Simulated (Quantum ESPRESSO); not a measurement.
# Mn3ZnN: which magnetic order is lowest

Aim: find out which collinear order of Mn3ZnN costs least.

Main program and level: Quantum ESPRESSO 7.5; LDA; plane waves with GBRV 1.5 LDA potentials, no spin-orbit coupling.

## Step 1: The structure

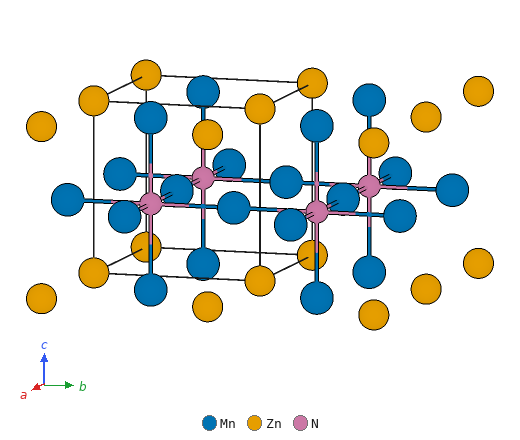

Start, viewed slightly off an axis; manganese blue, zinc orange, nitrogen pink. 2×2×1 cells are drawn. Some periodic images of atoms are drawn too.

The cell comes from the Crystallography Open Database.

## Step 2: Start 1: ferro +++

The signs are those of the starting moments on the seeded atoms, the atoms that are given a moment.

Input file pw.in:

```
&CONTROL
  calculation = 'scf'
  prefix = 'pwscf'
  outdir = './tmp'
  pseudo_dir = './pseudo'
  disk_io = 'nowf'
/
&SYSTEM
  ibrav = 0
  nat = 5
  ntyp = 3
  ecutwfc = 40
  ecutrho = 280
  nbnd = 51
  occupations = 'smearing'
  smearing = 'fd'
  degauss = 0.00734986
  nspin = 2
  starting_magnetization(1) = 0.2333
  starting_magnetization(2) = 0
  starting_magnetization(3) = 0
/
&ELECTRONS
  conv_thr = 1d-08
  electron_maxstep = 150
  mixing_beta = 0.3
/
ATOMIC_SPECIES
Mn     54.9380 mn_lda_v1.5.uspp.F.UPF
Zn     65.3800 zn_lda_v1.uspp.F.UPF
N      14.0070 n_lda_v1.2.uspp.F.UPF
CELL_PARAMETERS angstrom
   3.9020000000    0.0000000000    0.0000000000
   0.0000000000    3.9020000000    0.0000000000
   0.0000000000    0.0000000000    3.9020000000
ATOMIC_POSITIONS crystal
Mn      0.0000000000    0.5000000000    0.5000000000
Mn      0.5000000000    0.0000000000    0.5000000000
Mn      0.5000000000    0.5000000000    0.0000000000
Zn      0.0000000000    0.0000000000    0.0000000000
N       0.5000000000    0.5000000000    0.5000000000
K_POINTS automatic
6 6 6 0 0 0
```

On the command line:

```console
> OMP_NUM_THREADS=1 mpirun -n 4 pw.x -nk 4 -in pw.in > pw.out
```

The log of the run:

```text
Program PWSCF v.7.5 starts

     Message from routine setup:
     using ibrav=0 with symmetry is DISCOURAGED, use correct ibrav instead

     K-points division:     npool     =       4
     Subspace diagonalization in iterative solution of the eigenvalue problem:

     G-vector sticks info
     --------------------
     sticks:   dense  smooth     PW     G-vecs:    dense   smooth      PW
     Sum        1201     681    221                31559    13613    2373

     Using Slab Decomposition

     bravais-lattice index     =            0
     lattice parameter (alat)  =       7.3737  a.u.
     unit-cell volume          =     400.9206 (a.u.)^3
     number of atoms/cell      =            5
     number of atomic types    =            3
     number of electrons       =        70.00
     number of Kohn-Sham states=           51
     kinetic-energy cutoff     =      40.0000  Ry
     charge density cutoff     =     280.0000  Ry
     scf convergence threshold =      1.0E-08
     mixing beta               =       0.3000
     number of iterations used =            8  plain     mixing
     Exchange-correlation= SLA  PZ   NOGX NOGC
                           (   1   1   0   0   0   0   0)

     celldm(1)=   7.373711  celldm(2)=   0.000000  celldm(3)=   0.000000
     celldm(4)=   0.000000  celldm(5)=   0.000000  celldm(6)=   0.000000

     crystal axes: (cart. coord. in units of alat)
               a(1) = (   1.000000   0.000000   0.000000 )
               a(2) = (   0.000000   1.000000   0.000000 )
               a(3) = (   0.000000   0.000000   1.000000 )

     reciprocal axes: (cart. coord. in units 2 pi/alat)
               b(1) = (  1.000000  0.000000  0.000000 )
               b(2) = (  0.000000  1.000000  0.000000 )
               b(3) = (  0.000000  0.000000  1.000000 )

     PseudoPot. # 1 for Mn read from file:
     mn_lda_v1.5.uspp.F.UPF
     Pseudo is Ultrasoft + core correction, Zval = 15.0
     Generated by new atomic code, or converted to UPF format
     Using radial grid of  859 points,  6 beta functions with:
                l(1) =   0
                l(2) =   0
                l(3) =   1
                l(4) =   1
                l(5) =   2
                l(6) =   2
     Q(r) pseudized with  8 coefficients,  rinner =    0.950   0.950   0.950
                                                       0.950   0.950

     PseudoPot. # 2 for Zn read from file:
     zn_lda_v1.uspp.F.UPF
     Pseudo is Ultrasoft, Zval = 20.0
     Generated by new atomic code, or converted to UPF format
     Using radial grid of  943 points,  6 beta functions with:
                l(1) =   0
                l(2) =   0
                l(3) =   1
                l(4) =   1
                l(5) =   2
                l(6) =   2
     Q(r) pseudized with  8 coefficients,  rinner =    1.100   1.100   1.100
                                                       1.100   1.100

     PseudoPot. # 3 for N  read from file:
     n_lda_v1.2.uspp.F.UPF
     Pseudo is Ultrasoft + core correction, Zval =  5.0
     Generated by new atomic code, or converted to UPF format
     Using radial grid of  729 points,  4 beta functions with:
                l(1) =   0
                l(2) =   0
                l(3) =   1
                l(4) =   1
     Q(r) pseudized with  8 coefficients,  rinner =    0.900   0.900   0.900

     atomic species   valence    mass     pseudopotential
     Mn               15.00    54.93800     Mn( 1.00)
     Zn               20.00    65.38000     Zn( 1.00)
     N                 5.00    14.00700     N ( 1.00)

     Starting magnetic structure
     atomic species   magnetization
     Mn              0.233
     Zn              0.000
     N               0.000

     48 Sym. Ops., with inversion, found

   Cartesian axes

     site n.     atom                  positions (alat units)
         1        Mn     tau(   1) = (   0.0000000   0.5000000   0.5000000  )
         2        Mn     tau(   2) = (   0.5000000   0.0000000   0.5000000  )
         3        Mn     tau(   3) = (   0.5000000   0.5000000   0.0000000  )
         4        Zn     tau(   4) = (   0.0000000   0.0000000   0.0000000  )
         5        N      tau(   5) = (   0.5000000   0.5000000   0.5000000  )

     number of k points=    20  Fermi-Dirac smearing, width (Ry)=  0.0073
                       cart. coord. in units 2pi/alat
        k(    1) = (   0.0000000   0.0000000   0.0000000), wk =   0.0046296
        k(    2) = (   0.0000000   0.0000000   0.1666667), wk =   0.0277778
        k(    3) = (   0.0000000   0.0000000   0.3333333), wk =   0.0277778
        k(    4) = (   0.0000000   0.0000000  -0.5000000), wk =   0.0138889
        k(    5) = (   0.0000000   0.1666667   0.1666667), wk =   0.0555556
        [... 15 further k-points ...]

     Dense  grid:    31559 G-vectors     FFT dimensions: (  40,  40,  40)

     Smooth grid:    13613 G-vectors     FFT dimensions: (  30,  30,  30)

     Check: negative core charge=   -0.000057
     Generating pointlists ...
     new r_m :   0.2063 (alat units)  1.5208 (a.u.) for type    1
     new r_m :   0.2917 (alat units)  2.1508 (a.u.) for type    2
     new r_m :   0.2063 (alat units)  1.5208 (a.u.) for type    3

     Initial potential from superposition of free atoms

     starting charge      68.4997, renormalised to      70.0000
     Starting wfcs are   56 randomized atomic wfcs

     Self-consistent Calculation

     iteration #  1     ecut=    40.00 Ry     beta= 0.30
     Davidson diagonalization with overlap
     ethr =  1.00E-02,  avg # of iterations =  3.0

     total energy              =   -1107.00308299 Ry
     estimated scf accuracy    <      19.55065701 Ry

     total magnetization       =     7.54 Bohr mag/cell
     absolute magnetization    =     7.75 Bohr mag/cell

     iteration #  2     ecut=    40.00 Ry     beta= 0.30
     Davidson diagonalization with overlap
     ethr =  1.00E-02,  avg # of iterations =  2.2

     total energy              =   -1114.59925671 Ry
     estimated scf accuracy    <      10.16964275 Ry

     total magnetization       =     6.04 Bohr mag/cell
     absolute magnetization    =     6.46 Bohr mag/cell

     iteration #  3     ecut=    40.00 Ry     beta= 0.30
     Davidson diagonalization with overlap
     ethr =  1.00E-02,  avg # of iterations =  1.9

     total energy              =   -1115.06493157 Ry
     estimated scf accuracy    <       1.55080278 Ry

     total magnetization       =     7.69 Bohr mag/cell
     absolute magnetization    =     8.22 Bohr mag/cell

     [... further iterations left out ...]

     iteration # 15     ecut=    40.00 Ry     beta= 0.30
     Davidson diagonalization with overlap
     ethr =  1.98E-08,  avg # of iterations =  2.0

     total energy              =   -1115.02583611 Ry
     estimated scf accuracy    <       0.00000320 Ry

     total magnetization       =     5.64 Bohr mag/cell
     absolute magnetization    =     6.15 Bohr mag/cell

     iteration # 16     ecut=    40.00 Ry     beta= 0.30
     Davidson diagonalization with overlap
     ethr =  4.58E-09,  avg # of iterations =  2.5

     total energy              =   -1115.02584011 Ry
     estimated scf accuracy    <       0.00000008 Ry

     total magnetization       =     5.62 Bohr mag/cell
     absolute magnetization    =     6.13 Bohr mag/cell

     iteration # 17     ecut=    40.00 Ry     beta= 0.30
     Davidson diagonalization with overlap
     ethr =  1.08E-10,  avg # of iterations =  2.0

     total energy              =   -1115.02584012 Ry
     estimated scf accuracy    <       0.00000004 Ry

     total magnetization       =     5.62 Bohr mag/cell
     absolute magnetization    =     6.13 Bohr mag/cell

     iteration # 18     ecut=    40.00 Ry     beta= 0.30
     Davidson diagonalization with overlap
     ethr =  6.33E-11,  avg # of iterations =  2.0

     Magnetic moment per site  (integrated on atomic sphere of radius R)
     atom   1 (R=0.206)  charge= 12.0101  magn=  1.6928
     atom   2 (R=0.206)  charge= 12.0101  magn=  1.6928
     atom   3 (R=0.206)  charge= 12.0101  magn=  1.6928
     atom   4 (R=0.292)  charge= 18.9378  magn= -0.0578
     atom   5 (R=0.206)  charge=  4.2637  magn= -0.1148

     End of self-consistent calculation

     [... lines left out ...]
     the Fermi energy is    15.0857 ev

!    total energy              =   -1115.02584013 Ry
     estimated scf accuracy    <          2.1E-09 Ry
     smearing contrib. (-TS)   =      -0.01442761 Ry
     internal energy E=F+TS    =   -1115.01141252 Ry

     The total energy is F=E-TS. E is the sum of the following terms:
     one-electron contribution =    -646.49347323 Ry
     hartree contribution      =     356.64850445 Ry
     xc contribution           =    -125.44732723 Ry
     ewald contribution        =    -699.71911651 Ry

     total magnetization       =     5.62 Bohr mag/cell
     absolute magnetization    =     6.13 Bohr mag/cell

     convergence has been achieved in  18 iterations

=------------------------------------------------------------------------------=
   JOB DONE.
=------------------------------------------------------------------------------=
```

Wall time 22 s (4 MPI ranks of Arm Neoverse V2, shared host); peak memory 0.43 GiB.

Spin moment in the atom's sphere by atom:

```tsv
atom	spin moment in the atom's sphere (μB)
Mn1	1.69
Mn2	1.69
Mn3	1.69
Zn4	-0.06
N5	-0.11
```

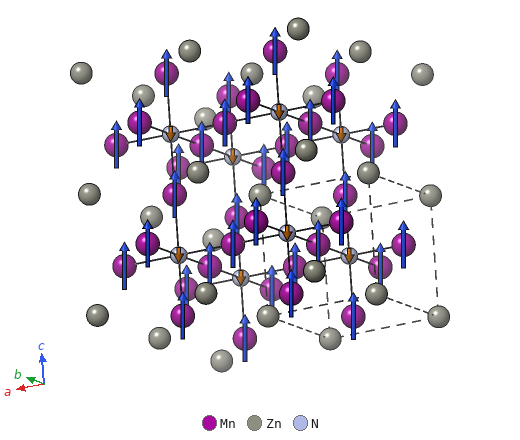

Spin moment in the atom's sphere as arrows, the longest 1.69 μB. Up and down stand for the sign. Arrows give size and sign along the axis of quantisation, drawn up and down the page. Each arrow also spans its atom, so small moments look longer than they are. The two directions have two colours. 2×2×2 cells are drawn. Some periodic images of atoms are drawn too.

Read from the output:

```
smearing term TS       : 0.1963 eV
magnetization          : 5.619 μB
absolute magnetization : 6.127 μB
final state            : ferromagnetic
```

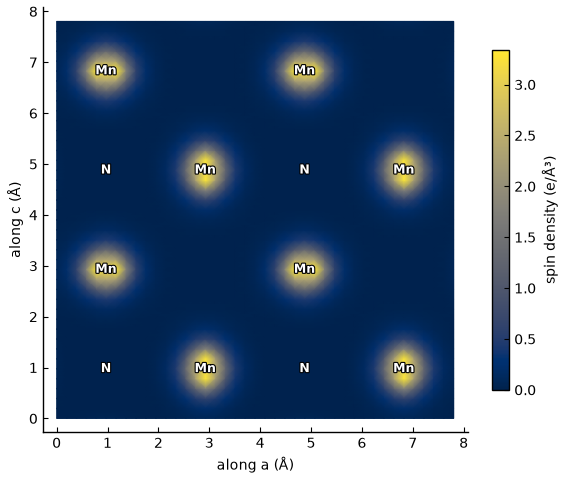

Spin density in the ac plane at fractional y = 0.500, with atoms of Mn and N within 0.2 Å of it. The map starts off the cell's origin, so that atoms lie inside it.

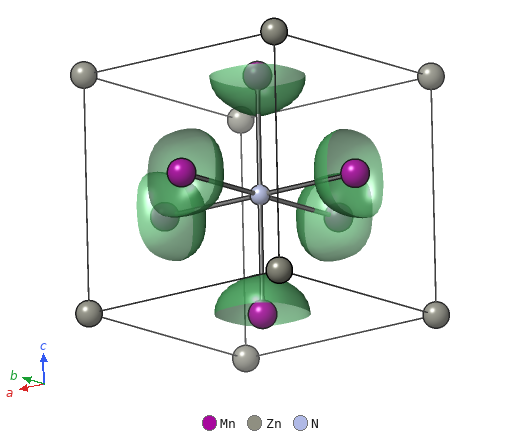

Surface of spin density = 0.33 e/Å³, which holds about 70 % of the integral of its size.

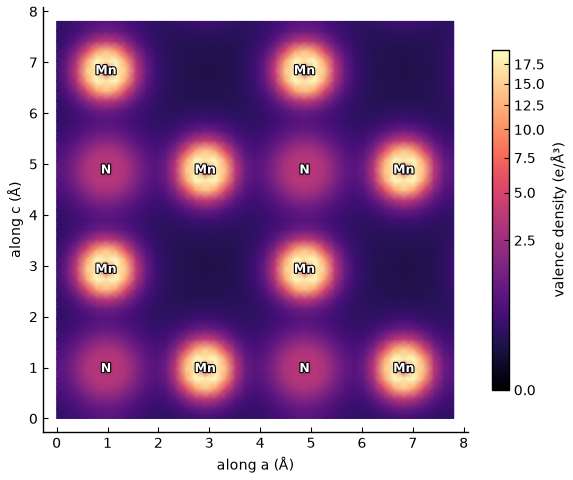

Valence density in the ac plane at fractional y = 0.500, with atoms of Mn and N within 0.2 Å of it. It is the smooth field of the valence electrons, not physical close to the nuclei. The map starts off the cell's origin, so that atoms lie inside it. The colour scale is stretched toward low values.

(Part 1 of 2 ends here.)

[Logs and program files are shortened in this print: banners, set-up blocks, solver, clock and traceback lines can be left out without a mark of their own.]

[Logs are printed without paths, hosts, clocks, repeated set-up lines and the standing remarks that a program may print on its own settings, such as how far it seeks lower states.]

[Hosts, paths, dates, database ids (printed as entryN), source tags and the programs' standing remarks are cut or masked in the printed files.]

[Where a cell is said to come from a database of computed structures, the database is the Materials Project.]
